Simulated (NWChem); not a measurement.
Single-point calculation, with input and output: BH$_{2}$F

BH$_{2}$F, SMILES BF, computed with B3LYP/jun-cc-pV(D+d)Z, RKS, dispersion D3(0) (NWChem 7.3.0).

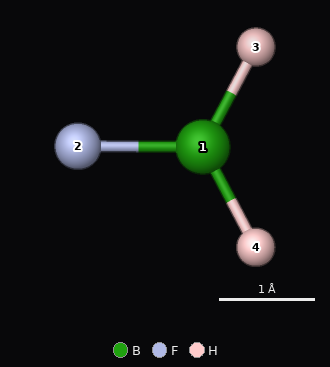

**Figure 1.** The input geometry (ball-and-stick view, seen on its broad side; atoms are numbered from 1 in the order of the input). Bond lengths as drawn: B–F 1.32 Å and B–H 1.20 Å.

**Results in brief**

- outcome: converged
- total energy: −125.937775 hartree
- dispersion energy: −0.000814 hartree
- hardware: 1 thread of Intel Xeon (Sapphire Rapids), 16 GiB of memory available, shared host
- wall time: 2.6 s
- peak memory: 0.12 GiB

**Input**
```
start run
memory stack 880 mb heap 220 mb global 1100 mb
geometry noautosym nocenter noautoz
  B     -0.041200     0.011050    -0.025730
  F      1.047300    -0.281650     0.654980
  H     -1.026400    -0.634050     0.191280
  H      0.020300     0.904650    -0.820520
end
basis spherical bse
  B library "jun-cc-pV(D+d)Z"
  F library "jun-cc-pV(D+d)Z"
  H library "jun-cc-pV(D+d)Z"
end
dft
  xc b3lyp
  disp vdw 3
  grid fine
  convergence energy 1e-08
  maxiter 100
  mulliken
  print low
end
task dft energy
```

Launched with:
```bash
nwchem run.nw > run.out
```

**The program's output**
```
Northwest Computational Chemistry Package (NWChem) 7.3.0
             --------------------------------------------------------

           Job information
           ---------------

    nwchem branch   = 7.3.0
    use scalapack   = T
    input           = run.nw
    prefix          = run.
    data base       = ./run.db
    status          = startup
    nproc           =        1

           Memory information
           ------------------

    heap     =     28835834 doubles =      220.0 Mbytes
    stack    =    115343359 doubles =      880.0 Mbytes
    global   =    144179200 doubles =     1100.0 Mbytes (distinct from heap & stack)
    total    =    288358393 doubles =     2200.0 Mbytes
    verify   = yes
    hardfail = no

           Directory information
           ---------------------

  0 permanent = .
  0 scratch   = .

                                NWChem Input Module
                                -------------------

 Scaling coordinates for geometry "geometry" by  1.889725989
 (inverse scale =  0.529177249)

                             Geometry "geometry" -> ""
                             -------------------------

 Output coordinates in angstroms (scale by  1.889725989 to convert to a.u.)

  No.       Tag          Charge          X              Y              Z
 ---- ---------------- ---------- -------------- -------------- --------------
    1 B                    5.0000    -0.04120000     0.01105000    -0.02573000
    2 F                    9.0000     1.04730000    -0.28165000     0.65498000
    3 H                    1.0000    -1.02640000    -0.63405000     0.19128000
    4 H                    1.0000     0.02030000     0.90465000    -0.82052000

      Atomic Mass
      -----------

      B                 11.009310
      F                 18.998400
      H                  1.007825

 Effective nuclear repulsion energy (a.u.)      27.1756983401

            Nuclear Dipole moment (a.u.)
            ----------------------------
        X                 Y               Z
 ---------------- ---------------- ----------------
    15.5214533798    -4.1744047088     9.7073901225

            XYZ format geometry
            -------------------
     4
 geometry
 B                    -0.04120000     0.01105000    -0.02573000
 F                     1.04730000    -0.28165000     0.65498000
 H                    -1.02640000    -0.63405000     0.19128000
 H                     0.02030000     0.90465000    -0.82052000

 ==============================================================================
                                internuclear distances
 ------------------------------------------------------------------------------
       center one      |      center two      | atomic units |  angstroms
 ------------------------------------------------------------------------------
    2 F                |   1 B                |     2.48833  |     1.31677
    3 H                |   1 B                |     2.26284  |     1.19744
    4 H                |   1 B                |     2.26294  |     1.19750
 ------------------------------------------------------------------------------
                         number of included internuclear distances:          3
 ==============================================================================

 ==============================================================================
                                 internuclear angles
 ------------------------------------------------------------------------------
        center 1       |       center 2       |       center 3       |  degrees
 ------------------------------------------------------------------------------
    2 F                |   1 B                |   3 H                |   117.82
    2 F                |   1 B                |   4 H                |   117.81
    3 H                |   1 B                |   4 H                |   124.37
 ------------------------------------------------------------------------------
                            number of included internuclear angles:          3
 ==============================================================================

                      Basis "ao basis" -> "" (spherical)
                      -----
  [basis functions not shown]

 Summary of "ao basis" -> "" (spherical)
 ------------------------------------------------------------------------------
       Tag                 Description            Shells   Functions and Types
 ---------------- ------------------------------  ------  ---------------------
 B                      jun-cc-pV(D+d)Z              8       18   4s3p1d
 F                      jun-cc-pV(D+d)Z              8       18   4s3p1d
 H                      jun-cc-pV(D+d)Z              3        5   2s1p

                                 NWChem DFT Module
                                 -----------------

  Caching 1-el integrals
   Time after variat. SCF:      0.1

     ---------------------------------------------
      Total Density - Mulliken Population Analysis
     ---------------------------------------------

    Atom       Charge   Shell Charges
 -----------   ------   -------------------------------------------------------
    1 B    5     4.54   2.00  0.65  0.46  0.01  1.05  0.25  0.01  0.11
    2 F    9     9.32   2.00  0.92  0.95 -0.01  3.50  1.92  0.04  0.00
    3 H    1     1.07   0.73  0.33  0.01
    4 H    1     1.07   0.73  0.33  0.01
   Time prior to 1st pass:      0.1

           Memory utilization after 1st SCF pass:
           Heap Space remaining (MW):        0.00                  46
          Stack Space remaining (MW):      115.34           115342956

   convergence    iter        energy       DeltaE   RMS-Dens  Diis-err    time
 ---------------- ----- ----------------- --------- --------- ---------  ------
 d= 0,ls=0.0,diis     1   -125.8929679782 -1.53D+02  2.16D-02  3.50D-01     0.4
 d= 0,ls=0.0,diis     2   -125.8619213067  3.10D-02  1.03D-02  8.73D-01     0.7
 d= 0,ls=0.0,diis     3   -125.9368562603 -7.49D-02  1.35D-03  1.03D-02     1.0
 d= 0,ls=0.0,diis     4   -125.9376738792 -8.18D-04  4.83D-04  7.59D-04     1.3
 d= 0,ls=0.0,diis     5   -125.9377749302 -1.01D-04  3.80D-05  2.88D-06     1.5
 d= 0,ls=0.0,diis     6   -125.9377754030 -4.73D-07  5.41D-06  4.37D-08     1.8
 d= 0,ls=0.0,diis     7   -125.9377754097 -6.69D-09  2.04D-07  8.07D-11     2.1

         Total DFT energy =     -125.937775409682
      One electron energy =     -227.081925888414
           Coulomb energy =       89.236391446473
    Exchange-Corr. energy =      -15.267124962265
 Nuclear repulsion energy =       27.175698340099

    Dispersion correction =       -0.000814345575

 Numeric. integr. density =       16.000000137293

     Total iterative time =      2.0s

     ---------------------------------------------
      Total Density - Mulliken Population Analysis
     ---------------------------------------------

    Atom       Charge   Shell Charges
 -----------   ------   -------------------------------------------------------
    1 B    5     4.82   2.02  0.61  0.35  0.02  1.44  0.24  0.01  0.14
    2 F    9     9.10   2.01  0.90  0.94  0.04  3.37  1.76  0.08  0.01
    3 H    1     1.04   0.76  0.27  0.01
    4 H    1     1.04   0.76  0.27  0.01

     -------------------------------------------
      Total Density - Lowdin Population Analysis
     -------------------------------------------

    Atom       Charge   Shell Charges
 -----------   ------   -------------------------------------------------------
    1 B    5     4.97   1.87  0.53  0.30  0.08  1.28  0.49  0.03  0.40
    2 F    9     9.08   1.92  0.89  0.73  0.16  3.19  1.88  0.31  0.01
    3 H    1     0.98   0.62  0.32  0.04
    4 H    1     0.98   0.62  0.32  0.04

 Task  times  cpu:        2.1s     wall:        2.1s
 Total times  cpu:        2.1s     wall:        2.1s
```

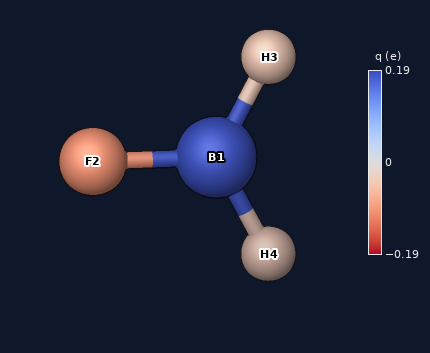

**Figure 2.** Mulliken charges, as the colour of each atom (ball-and-stick view, seen at a tilt; atoms are numbered from 1 in the order of the input). By element: B +0.18, F −0.10 and H −0.04 e.
